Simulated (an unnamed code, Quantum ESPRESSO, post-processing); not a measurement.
# Gate doping of 2H-WSTe, 1 layer, part 4 of 7

Aim: where the induced charge goes and how the bands change when 2H-WSTe, 1 layer is doped by a gate.

Quantum ESPRESSO 7.5; plane-wave DFT, PBE, PseudoDojo norm-conserving pseudopotentials; geometry by the unnamed code with PAW datasets.

So far. Step 3 (Self-consistent run: neutral sheet, no gate): The run needed 18 iterations to bring the estimated error under 1e-07 Ry. Step 6 (Bands along a path: neutral sheet, no gate): Along this path the valence top lies at Γ and the conduction bottom at K.

### 7. Ground state: charge -0.0392 e against a gate

gate = .true. adds a charged plate at zgate that balances tot_charge; a barrier (block_1 to block_2, block_height) keeps the electrons off it, and dipfield leaves the far side free of field. Negative tot_charge adds electrons. The total energies that the log prints beside a gate are not used here.

Contents of g1.in:

```
&control
  prefix = 'g1'
  outdir = './out'
  pseudo_dir = './pseudo'
  calculation = 'scf'
  tprnfor = .true.
  tefield = .true.
  dipfield = .true.
  gate = .true.
/
&system
  ibrav = 0
  nat = 3
  ntyp = 3
  ecutwfc = 68
  ecutrho = 272
  occupations = 'smearing'
  smearing = 'fd'
  degauss = 0.004
  edir = 3
  emaxpos = 0.213561
  eopreg = 0.01
  eamp = 0.0
  zgate = 0.225561
  block = .true.
  block_1 = 0.147781
  block_2 = 0.303341
  block_height = 2.0
  tot_charge = -0.0392
  nbnd = 24
/
&electrons
  conv_thr = 1e-07
  mixing_beta = 0.4
  electron_maxstep = 120
  mixing_mode = 'local-TF'
  startingpot = 'file'
/
ATOMIC_SPECIES
  Te  127.6000  Te.dojo-sr-pbe-0.4.1-standard.upf
  W   183.8400  W.dojo-sr-pbe-0.4.1-standard.upf
  S   32.0600  S.dojo-sr-pbe-0.4.1-standard.upf
CELL_PARAMETERS angstrom
  3.36667278969681 0.00000000000000 0.00000000000000
  -1.68333639484840 2.91562416210726 0.00000000000000
  0.00000000000000 0.00000000000000 25.71365019120000
ATOMIC_POSITIONS crystal
  Te  0.333333333333 0.666666666667 0.434353272952
  W   -0.000000000000 -0.000000000000 0.508690661139
  S   0.333333333333 0.666666666667 0.566262548509
K_POINTS automatic
  12 12 1 0 0 0
```

Command:

```
$ cp -r out/g0.save out/g1.save
$ OMP_NUM_THREADS=1 mpirun -n 4 pw.x -nk 4 -in g1.in > g1.out
```

Log:

```text
[banner, memory and clock lines left out]
Program PWSCF v.7.5 starts
[citation notice left out]

[...]
Message from routine setup:
[...]
bravais-lattice index     =            0
     lattice parameter (alat)  =       6.3621  a.u.
     unit-cell volume          =    1703.3064 (a.u.)^3
     number of atoms/cell      =            3
     number of atomic types    =            3
     number of electrons       =        36.04
     number of Kohn-Sham states=           24
     kinetic-energy cutoff     =      68.0000  Ry
     charge density cutoff     =     272.0000  Ry
     scf convergence threshold =      1.0E-07
     mixing beta               =       0.4000
     number of iterations used =            8  local-TF  mixing
     Exchange-correlation= PBE
                           (   1   4   3   4   0   0   0)

[...]
PseudoPot. # 1 for Te read from file:
     ./pseudo/Te.dojo-sr-pbe-0.4.1-standard.upf
     Pseudo is Norm-conserving + core correction, Zval = 16.0
     Generated using ONCVPSP code by D. R. Hamann
     Using radial grid of 1294 points,  6 beta functions with:
                l(1) =   0
                l(2) =   0
                l(3) =   1
                l(4) =   1
                l(5) =   2
                l(6) =   2

     PseudoPot. # 2 for W  read from file:
     ./pseudo/W.dojo-sr-pbe-0.4.1-standard.upf
     Pseudo is Norm-conserving + core correction, Zval = 14.0
     Generated using ONCVPSP code by D. R. Hamann
     Using radial grid of 1396 points,  8 beta functions with:
                l(1) =   0
                l(2) =   0
                l(3) =   1
                l(4) =   1
                l(5) =   2
                l(6) =   2
                l(7) =   3
                l(8) =   3

     PseudoPot. # 3 for S  read from file:
     ./pseudo/S.dojo-sr-pbe-0.4.1-standard.upf
     Pseudo is Norm-conserving + core correction, Zval =  6.0
     Generated using ONCVPSP code by D. R. Hamann
     Using radial grid of 1146 points,  6 beta functions with:
                l(1) =   0
                l(2) =   0
                l(3) =   1
                l(4) =   1
                l(5) =   2
                l(6) =   2

     atomic species   valence    mass     pseudopotential
     Te               16.00   127.60000     Te( 1.00)
     W                14.00   183.84000     W ( 1.00)
     S                 6.00    32.06000     S ( 1.00)

      6 Sym. Ops. (no inversion) found

                                    s                        frac. trans.

      isym =  1     identity

 cryst.   s( 1) = (     1          0          0      )
                  (     0          1          0      )
                  (     0          0          1      )

 cart.    s( 1) = (  1.0000000 -0.0000000  0.0000000 )
                  (  0.0000000  1.0000000  0.0000000 )
                  (  0.0000000  0.0000000  1.0000000 )

      isym =  2     120 deg rotation - cryst. axis [0,0,1]

 cryst.   s( 2) = (     0          1          0      )
                  (    -1         -1          0      )
                  (     0          0          1      )

 cart.    s( 2) = ( -0.5000000 -0.8660254  0.0000000 )
                  (  0.8660254 -0.5000000  0.0000000 )
                  (  0.0000000  0.0000000  1.0000000 )

      isym =  3     120 deg rotation - cryst. axis [0,0,-1]

 cryst.   s( 3) = (    -1         -1          0      )
                  (     1          0          0      )
                  (     0          0          1      )

 cart.    s( 3) = ( -0.5000000  0.8660254  0.0000000 )
                  ( -0.8660254 -0.5000000  0.0000000 )
                  (  0.0000000  0.0000000  1.0000000 )

      isym =  4     inv. 180 deg rotation - cart. axis [1,0,0]

 cryst.   s( 4) = (    -1          0          0      )
                  (     1          1          0      )
                  (     0          0          1      )

 cart.    s( 4) = ( -1.0000000  0.0000000  0.0000000 )
                  (  0.0000000  1.0000000  0.0000000 )
                  (  0.0000000  0.0000000  1.0000000 )

      isym =  5     inv. 180 deg rotation - cryst. axis [0,1,0]

 cryst.   s( 5) = (     1          1          0      )
                  (     0         -1          0      )
                  (     0          0          1      )

 cart.    s( 5) = (  0.5000000  0.8660254  0.0000000 )
                  (  0.8660254 -0.5000000  0.0000000 )
                  (  0.0000000  0.0000000  1.0000000 )

      isym =  6     inv. 180 deg rotation - cryst. axis [1,1,0]

 cryst.   s( 6) = (     0         -1          0      )
                  (    -1          0          0      )
                  (     0          0          1      )

 cart.    s( 6) = (  0.5000000 -0.8660254  0.0000000 )
                  ( -0.8660254 -0.5000000  0.0000000 )
                  (  0.0000000  0.0000000  1.0000000 )

[...]
number of k points=    19  Fermi-Dirac smearing, width (Ry)=  0.0040
[...]
Dense  grid:   128919 G-vectors     FFT dimensions: (  36,  36, 256)

     Adding charged plate to compensate the charge of the system - add_gatefield
     see PRB 89, 245406 (2014), works only for 2D systems perpendicular to z
                                i.e. 3rd lattice vector is (0,0,c)

        prefactor of the potential in [Ha a.u.]:    -0.007026
               position of the gate within cell:     0.22556
         ion-gate + gate-gate contribution to the total energy:    -4.661113
                         gate-gate contribution:     0.002231

[...]
total energy              =    -387.67437999 Ry
     estimated scf accuracy    <       0.00039821 Ry

     iteration #  6     ecut=    68.00 Ry     beta= 0.40
[...]
[...]
------------------
[...]
negative rho (up, down):  3.516E-03 0.000E+00

[...]
Dipole               -0.3887 Ry au,         -0.9880 Debye
[...]
total energy              =    -387.67427520 Ry
     estimated scf accuracy    <       0.00019114 Ry

[...]
iteration # 12     ecut=    68.00 Ry     beta= 0.40
[...]
[...]
------------------
[...]
negative rho (up, down):  7.586E-05 0.000E+00

[...]
Dipole               -0.4462 Ry au,         -1.1342 Debye
[...]
total energy              =    -387.67418099 Ry
     estimated scf accuracy    <       0.00000119 Ry

     iteration # 13     ecut=    68.00 Ry     beta= 0.40
[...]
[...]
------------------
[...]
negative rho (up, down):  4.389E-05 0.000E+00

[...]
Dipole               -0.4468 Ry au,         -1.1356 Debye
[...]
total energy              =    -387.67418067 Ry
     estimated scf accuracy    <       0.00000023 Ry

     iteration # 14     ecut=    68.00 Ry     beta= 0.40
[...]
[...]
------------------
[...]
negative rho (up, down):  1.277E-05 0.000E+00

[...]
Dipole               -0.4468 Ry au,         -1.1357 Debye
[...]
total energy              =    -387.67418056 Ry
     estimated scf accuracy    <       0.00000011 Ry

     iteration # 15     ecut=    68.00 Ry     beta= 0.40
[...]
[...]
------------------
[...]
Dipole               -0.4470 Ry au,         -1.1361 Debye
[...]
End of self-consistent calculation

          k = 0.0000 0.0000 0.0000 ( 16201 PWs)   bands (ev):

   -74.8059 -39.0322 -38.9344 -38.9344 -37.6141 -37.6141 -37.5609 -37.5537
   -37.5537 -14.7674 -13.4255  -6.7279  -3.5668  -3.5668  -3.4220  -1.6023
    -1.6023  -0.6090   1.9944   1.9944   2.9004   2.9004   3.3844   4.6940

     occupation numbers
     1.0000   1.0000   1.0000   1.0000   1.0000   1.0000   1.0000   1.0000
     1.0000   1.0000   1.0000   1.0000   1.0000   1.0000   1.0000   1.0000
     1.0000   1.0000   0.0000   0.0000   0.0000   0.0000   0.0000   0.0000

          k = 0.0000 0.0962 0.0000 ( 16201 PWs)   bands (ev):

   -74.8054 -39.0318 -38.9460 -38.9374 -37.6141 -37.6121 -37.5594 -37.5536
   -37.5535 -14.6682 -13.3611  -6.6093  -3.9272  -3.5251  -3.2774  -1.8130
    -1.7020  -0.6563   1.8753   2.0657   2.2922   2.7987   3.6780   4.8386

     occupation numbers
     1.0000   1.0000   1.0000   1.0000   1.0000   1.0000   1.0000   1.0000
     1.0000   1.0000   1.0000   1.0000   1.0000   1.0000   1.0000   1.0000
     1.0000   1.0000   0.0000   0.0000   0.0000   0.0000   0.0000   0.0000

[...]
the Fermi energy is     0.5487 ev

!    total energy              =    -387.67418052 Ry
     estimated scf accuracy    <       0.00000002 Ry
     smearing contrib. (-TS)   =      -0.00053148 Ry
     internal energy E=F+TS    =    -387.67364904 Ry

     The total energy is F=E-TS. E is the sum of the following terms:
     one-electron contribution =   -2611.98264726 Ry
     hartree contribution      =    1305.15145704 Ry
     xc contribution           =     -88.81854111 Ry
     ewald contribution        =    1012.63572126 Ry
     electric field correction =       0.00147388 Ry
     gate field correction     =      -4.66111285 Ry

     convergence has been achieved in  15 iterations

     Forces acting on atoms (cartesian axes, Ry/au):

     atom    1 type  1   force =     0.00000000   -0.00000000   -0.00323320
     atom    2 type  2   force =     0.00000000    0.00000000    0.00389459
     atom    3 type  3   force =     0.00000000    0.00000000   -0.00066139
     The non-local contrib.  to forces
     atom    1 type  1   force =     0.00000000   -0.00000000    0.50862560
     atom    2 type  2   force =     0.00000000    0.00000000   -0.01120965
     atom    3 type  3   force =     0.00000000   -0.00000000   -0.30893533
     The ionic contribution  to forces
     atom    1 type  1   force =     0.00000000   -0.00000000  -90.23539233
     atom    2 type  2   force =    -0.00000000    0.00000000   41.29222905
     atom    3 type  3   force =     0.00000000   -0.00000000   48.94316328
     The local contribution  to forces
     atom    1 type  1   force =     0.00000000   -0.00000000   89.51046204
     atom    2 type  2   force =     0.00000000    0.00000000  -41.44788524
     atom    3 type  3   force =     0.00000000   -0.00000000  -48.71180178
     The core correction contribution to forces
     atom    1 type  1   force =     0.00000000   -0.00000000   -0.02202842
     atom    2 type  2   force =     0.00000000    0.00000000   -0.00677859
     atom    3 type  3   force =    -0.00000000    0.00000000    0.01039812
     The Hubbard contrib.    to forces
     atom    1 type  1   force =     0.00000000    0.00000000    0.00000000
     atom    2 type  2   force =     0.00000000    0.00000000    0.00000000
     atom    3 type  3   force =     0.00000000    0.00000000    0.00000000
     The SCF correction term to forces
     atom    1 type  1   force =     0.00000000    0.00000000   -0.00123711
     atom    2 type  2   force =     0.00000000   -0.00000000    0.00001173
     atom    3 type  3   force =    -0.00000000    0.00000000    0.00021868

     Gate contribution to forces:
     atom    1 type  1   force =     0.00000000   -0.00000000    0.13095396
     atom    2 type  2   force =     0.00000000   -0.00000000    0.08533436
     atom    3 type  3   force =     0.00000000   -0.00000000    0.02686325

     Total force =     0.005105     Total SCF correction =     0.001256
     SCF correction compared to forces is large: reduce conv_thr to get better values

[...]
```

This step gave:

```
Fermi energy : 0.5487 eV
```

The run needed 15 iterations to bring the estimated error under 1e-07 Ry.

### 8. Valence density

Contents of g1.rho.in:

```
&inputpp
  prefix = 'g1'
  outdir = './out'
  filplot = 'g1.rho.dat'
  plot_num = 0
/
```

Command:

```
$ OMP_NUM_THREADS=1 mpirun -n 4 pp.x -in g1.rho.in > g1.rho.out
```

Numbers from this step:

```
electrons by integration : 36.04 e
```

The density integrates to 36.039 electrons, as the 36.04 of the input ask.

### 9. Potential by pp.x

The potential should show the barrier, the kink at the plate, the step of the dipole correction and a flat far side.

Contents of g1.pot.in:

```
&inputpp
  prefix = 'g1'
  outdir = './out'
  filplot = 'g1.pot.dat'
  plot_num = 11
/
```

Command:

```
$ OMP_NUM_THREADS=1 mpirun -n 4 pp.x -in g1.pot.in > g1.pot.out
```

Log:

```text
[banner, memory and clock lines left out]
Program POST-PROC v.7.5 starts
[citation notice left out]

[...]
./out/g1.save/

[...]
Calling punch_plot, plot_num =  11

     Adding external electric field

     Computed dipole along edir(3) :
        Dipole               -0.4470 Ry au,         -1.1361 Debye
        Dipole field         -0.0033 Ry au,

        Potential amp.        0.3173 Ry
        Total length         48.1058 bohr

     Writing data to file  g1.pot.dat
     Message from routine chdens:
     namelist plot not found or invalid, exiting
```

The potential energy, planar mean oscillates, so the rows of the table below give means over windows of 2.5 Å about each position, cut where the curve ends. Its maxima inside the range that stand out by 2 % of the span (Å: eV): 5.4: 31.7, 12.2: -5.73, 14.0: -7.90. Its minima: 11.1: -19.2, 13.1: -33.5, 14.6: -13.1.

Electrostatic potential energy of an electron, with the sawtooth; zero at the Fermi level. The potential energy, planar mean by z; means over each step:

```tsv
z (Å)	potential energy, planar mean (eV)
0.0	4.53
2.5	4.54
5.0	28.7
7.5	16.9
10.0	-4.05
12.5	-16.7
15.0	-4.23
17.5	4.50
20.0	4.53
22.5	4.53
25.0	4.53
```

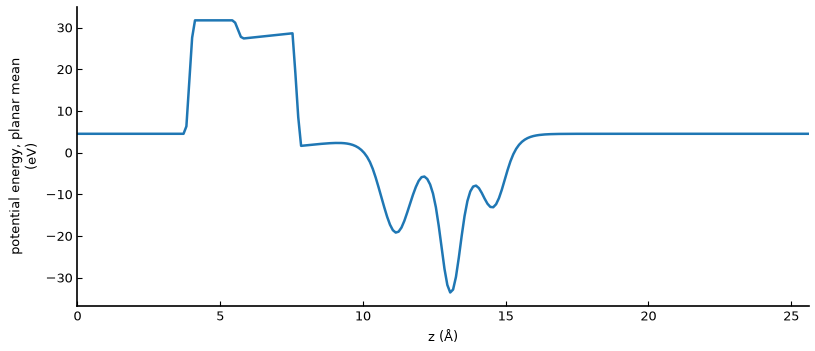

Potential energy, planar mean against z.

### 10. Induced charge

The planar mean by z:

```tsv
z (Å)	planar mean (e/Å³)
4	-4.6e-9
6	-1.5e-6
8	2.0e-6
10	0.00273
12	-2.2e-4
14	5.0e-5
16	-9.8e-7
18	3.1e-7
20	0
```

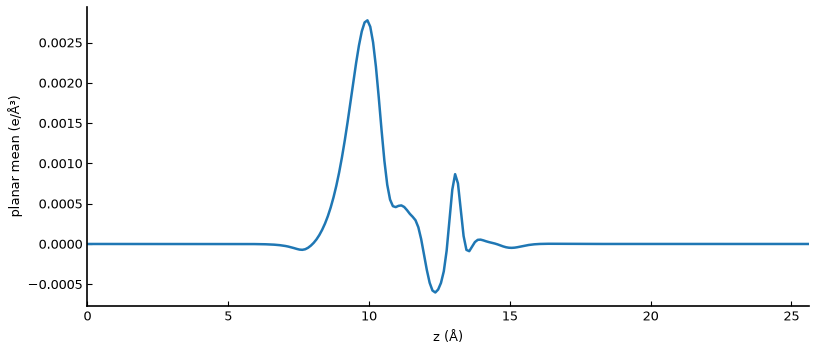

Planar mean against z.

The running integral, electrons below z by z:

```tsv
z (Å)	running integral, electrons below z (e/Å²)
4	0
6	-6.1e-7
8	-5.6e-5
10	0.00252
12	0.00404
14	0.00402
16	0.00399
18	0.00399
20	0.00399
22	0.00399
24	0.00399
```

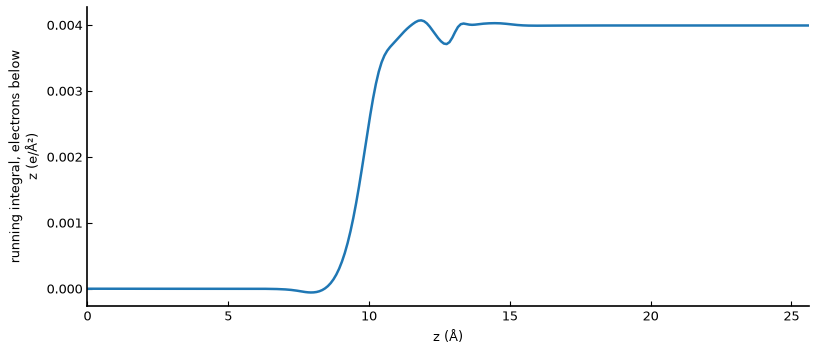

Running integral, electrons below z, plotted against z.

### 11. SCF with pw.x: charge 0.0392 e against a gate

g2.in is the input of step 7 with these lines changed:

```diff
@@ -1,3 +1,3 @@
 &control
-  prefix = 'g1'
+  prefix = 'g2'
   outdir = './out'
@@ -28,3 +28,3 @@
   block_height = 2.0
-  tot_charge = -0.0392
+  tot_charge = 0.0392
   nbnd = 24
```

Command:

```
$ cp -r out/g1.save out/g2.save
$ OMP_NUM_THREADS=1 mpirun -n 4 pw.x -nk 4 -in g2.in > g2.out
```

Log:

```text
[banner, memory and clock lines left out]
Program PWSCF v.7.5 starts
[...]
Message from routine setup:
[...]
number of electrons       =        35.96
     number of Kohn-Sham states=           24
     kinetic-energy cutoff     =      68.0000  Ry
     charge density cutoff     =     272.0000  Ry
[...]
number of k points=    19  Fermi-Dirac smearing, width (Ry)=  0.0040
[...]
Dense  grid:   128919 G-vectors     FFT dimensions: (  36,  36, 256)
[...]
The initial density is read from file :
[...]
Starting wfcs are   23 randomized atomic wfcs +    1 random wfcs
[...]
negative rho (up, down):  4.623E-05 0.000E+00
[...]
estimated scf accuracy    <       0.55896873 Ry
[...]
negative rho (up, down):  1.629E-03 0.000E+00
[...]
estimated scf accuracy    <       0.28018090 Ry
[...]
negative rho (up, down):  3.726E-03 0.000E+00
[...]
estimated scf accuracy    <       0.02067755 Ry
[...]
negative rho (up, down):  3.737E-03 0.000E+00
[...]
estimated scf accuracy    <       0.00350882 Ry
[...]
negative rho (up, down):  2.814E-03 0.000E+00
[...]
estimated scf accuracy    <       0.00194333 Ry
[...]
negative rho (up, down):  1.368E-03 0.000E+00
[...]
estimated scf accuracy    <       0.00086954 Ry
[...]
negative rho (up, down):  2.584E-04 0.000E+00
[...]
estimated scf accuracy    <       0.00072475 Ry
[...]
negative rho (up, down):  2.688E-04 0.000E+00
[...]
estimated scf accuracy    <       0.00049061 Ry
[...]
negative rho (up, down):  1.782E-03 0.000E+00
[...]
estimated scf accuracy    <       0.00027679 Ry
[...]
negative rho (up, down):  9.432E-04 0.000E+00
[...]
estimated scf accuracy    <       0.00020924 Ry
[...]
negative rho (up, down):  1.136E-03 0.000E+00
[...]
estimated scf accuracy    <       0.00004199 Ry
[...]
negative rho (up, down):  1.161E-03 0.000E+00
[...]
estimated scf accuracy    <       0.00002647 Ry
[...]
negative rho (up, down):  4.482E-04 0.000E+00
[...]
estimated scf accuracy    <       0.00000408 Ry
[...]
negative rho (up, down):  5.918E-05 0.000E+00
[...]
estimated scf accuracy    <       0.00000109 Ry
[...]
negative rho (up, down):  4.531E-05 0.000E+00
[...]
Total length         48.1058 bohr
[...]
estimated scf accuracy    <       0.00000018 Ry
[...]
Computed dipole along edir(3) :
[...]
Dipole                0.1627 Ry au,          0.4137 Debye
        Dipole field          0.0012 Ry au,
        Potential amp.       -0.1155 Ry
        Total length         48.1058 bohr
[...]
the Fermi energy is    -1.1059 ev
!    total energy              =    -379.45889333 Ry
     estimated scf accuracy    <       0.00000004 Ry
     smearing contrib. (-TS)   =      -0.00032290 Ry
     internal energy E=F+TS    =    -379.45857043 Ry
[...]
one-electron contribution =   -2609.41802191 Ry
     hartree contribution      =    1301.43302800 Ry
     xc contribution           =     -88.77952868 Ry
     ewald contribution        =    1012.63572126 Ry
     electric field correction =       0.00019540 Ry
     gate field correction     =       4.67003549 Ry
     convergence has been achieved in  16 iterations
[...]
Total force =     0.012047     Total SCF correction =     0.001332
[...]
```

Read from the output:

* Fermi energy: -1.106 eV

### 12. Density by pp.x

Contents of g2.rho.in:

```
&inputpp
  prefix = 'g2'
  outdir = './out'
  filplot = 'g2.rho.dat'
  plot_num = 0
/
```

Command:

```
$ OMP_NUM_THREADS=1 mpirun -n 4 pp.x -in g2.rho.in > g2.rho.out
```

This step gave:

- electrons by integration: 35.96 e

(Part 4 of 7 ends here.)

[Logs are printed without paths, hosts, clocks, repeated set-up lines and the standing remarks that a program may print on its own settings, such as how far it seeks lower states.]

[Hosts, paths, dates, database ids (printed as entryN), source tags and the programs' standing remarks are cut or masked in the printed files.]

[Maps of the electrostatic potential energy from the unnamed code leave out the sawtooth potential of an applied field or a dipole correction, so their vacuum need not be flat; planar profiles and work functions include it.]
